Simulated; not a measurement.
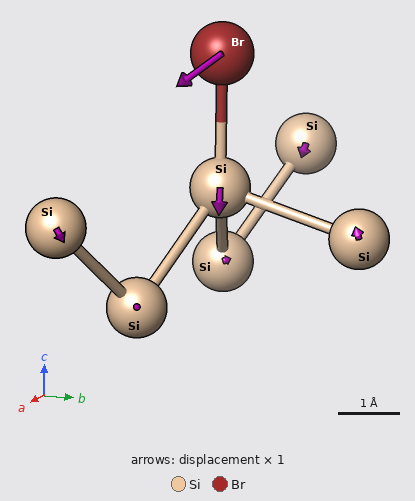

A relaxation of a slab of composition Si$_{96}$Br. The starting structure is drawn; purple arrows show the displacements, at their true length.

A ball-and-stick model of the atoms within 5.0 Å of the atom that moves most (axes of the cell of the calculation, outlined in the plane, without the vacuum (origin shifted)), seen slightly off an axis.

The calculation used an electronic-structure code, DFT, PBEsol, PAW, plane waves. Settings: plane-wave cutoff 420 eV; k-point mesh 2 × 3 × 1; collinear spin; atoms relaxed in a fixed cell; force threshold 0.03 eV/Å; at most 80 steps.

What happened in the run?

Answer. The largest moves relative to the layer's centre, 1.04 Å, are those of Si and Br atoms. Largest moves by element: Br 1.04 Å, Si 1.03 Å. The cell doesn't change. Some distances before and after: Si–Si 2.650 → 2.356 Å, Si–Si 2.629 → 2.364 Å, Si–Si 2.542 → 2.412 Å, Br–Si 2.262 → 2.250 Å. Bond angles that change, for instance: Si–Si–Si 92.6° → 113.0°, Si–Si–Br 129.7° → 111.4°, Si–Si–Br 130.0° → 111.9°. Over 14 accepted moves (15 points after the start) the energy falls by 7.078 eV per cell of the calculation. The largest force component goes from 2.1 to 0.016 eV/Å. The line search rejected the trial step at point 12 of the run. The run may lie on a higher electronic state than the lowest, so the end point isn't shown to be the ground-state structure.

Cost: the PBEsol relaxation behind this (97 atoms in its input) took 10 min (wall time) on one NVIDIA H100 GPU, with 11 threads of AMD EPYC 7R13. The command was `dft run in.yaml --threads 11 --pin off --max-ram 161500MiB --runs-dir r --events-out ev --progress --plain --backend cuda --devices 0, --max-vram 75GiB`. The host was shared, and the program was a development build.
